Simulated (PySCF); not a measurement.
**Run report: C5H7BCl2, NMR shielding calculation**

The run: NMR shielding calculation of C5H7BCl2. Method and program: GIAO OPBE/pcSseg-1 NMR shielding, non-relativistic, gas phase (PySCF 2.14.0).

The run did not end well. The geometry comes from this level: GFN2-xTB, altered.

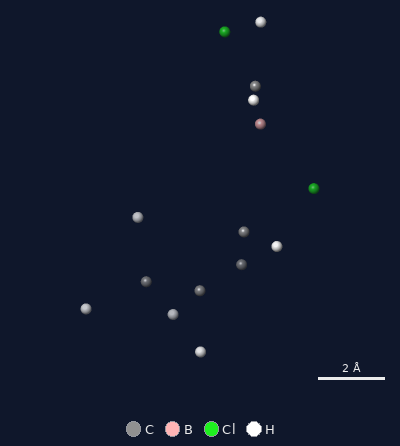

Fig. 1: The structure as given in the input (stick view, seen at an oblique angle). Sticks are drawn by distance; a stretched bond gets none, so the picture shows separate pieces.

**Input file**
```
{"job": {"kind": "nmr", "xc": "OPBE", "basis": "pcSseg-1", "pop": false, "scf": {"max_cycle": 62}}, "charge": 0, "multiplicity": 1}
C      2.901915    -2.791205    -1.842020
C     -0.699453     2.903414     1.680779
C     -0.157617     0.600960    -2.093933
C     -2.303751     1.547534    -1.193008
C     -3.326564     1.240751     1.412777
B      2.447263    -0.136297     2.094630
Cl     2.535906     2.990659     2.992772
Cl     3.426823    -2.380895     4.241941
H      4.288692    -3.934795    -0.888997
H      2.522585    -3.250380    -3.790850
H      0.282941     0.865412    -4.073320
H     -3.502144     2.621341    -2.456493
H     -5.294085     0.641840     1.317742
H     -2.263194    -0.148208     2.492640
H     -3.268570     3.041382     2.412460
```

The first line tells a small driver script what to run in PySCF; the rest is the geometry in Å.

Command:
```bash
OMP_NUM_THREADS=1 python <driver script> task.json out
```

**Log**
```
final grid: 128344 points
cycle   1  E = -1136.6335141030  dE =  7.717e-02  |g| = 1.193e+00  |ddm| = 2.509e+00
cycle   2  E = -1105.2049786644  dE =  3.143e+01  |g| = 6.865e+00  |ddm| = 5.917e+00
cycle   3  E = -1122.0265132900  dE = -1.682e+01  |g| = 4.715e+00  |ddm| = 4.133e+00
cycle   4  E = -1123.7247195666  dE = -1.698e+00  |g| = 4.459e+00  |ddm| = 4.202e+00
cycle   5  E = -1123.1492677787  dE =  5.755e-01  |g| = 3.991e+00  |ddm| = 3.534e+00
cycle   6  E = -1121.5968990339  dE =  1.552e+00  |g| = 4.648e+00  |ddm| = 4.271e+00
cycle   7  E = -1120.1653860499  dE =  1.432e+00  |g| = 4.624e+00  |ddm| = 3.595e+00
cycle   8  E = -1122.3913761839  dE = -2.226e+00  |g| = 3.957e+00  |ddm| = 4.579e+00
cycle   9  E = -1121.6818993940  dE =  7.095e-01  |g| = 4.043e+00  |ddm| = 5.310e-01
cycle  10  E = -1116.0757838400  dE =  5.606e+00  |g| = 4.315e+00  |ddm| = 6.435e+00
[... 42 cycles left out ...]
cycle  53  E = -1122.1323109390  dE = -1.567e+01  |g| = 3.619e+00  |ddm| = 4.164e+00
cycle  54  E = -1123.0973979396  dE = -9.651e-01  |g| = 3.807e+00  |ddm| = 4.519e+00
cycle  55  E = -1127.8735837604  dE = -4.776e+00  |g| = 3.403e+00  |ddm| = 3.797e+00
cycle  56  E = -1108.9110433036  dE =  1.896e+01  |g| = 4.808e+00  |ddm| = 6.035e+00
cycle  57  E = -1128.5160948099  dE = -1.961e+01  |g| = 3.463e+00  |ddm| = 4.002e+00
cycle  58  E = -1126.7910260011  dE =  1.725e+00  |g| = 3.677e+00  |ddm| = 3.381e+00
cycle  59  E = -1125.4752365497  dE =  1.316e+00  |g| = 3.951e+00  |ddm| = 4.917e+00
cycle  60  E = -1111.9061928193  dE =  1.357e+01  |g| = 4.939e+00  |ddm| = 4.603e+00
cycle  61  E = -1113.0849562974  dE = -1.179e+00  |g| = 4.693e+00  |ddm| = 2.342e+00
cycle  62  E = -1098.5936141631  dE =  1.449e+01  |g| = 4.919e+00  |ddm| = 5.138e+00
SCF not converged, last energy = -1098.5936141631
```

**Outcome**

| quantity | value |
| --- | --- |
| outcome | not converged |
| total energy | −1098.593614 hartree |
| HOMO | −6.92 eV |
| LUMO | −6.80 eV |
| dipole moment | 422.34 D |
| hardware | 1 CPU thread, shared host |
| wall time | 1.9 min |
| peak memory | 0.63 GiB |

**What went wrong**

Some settings of this run were drawn to be unusual or wrong. The run did not converge. At least one of its steps failed, so the values that rest on that step are not results.

Hardware: one thread of Arm Neoverse N1. The machine was shared with other jobs.
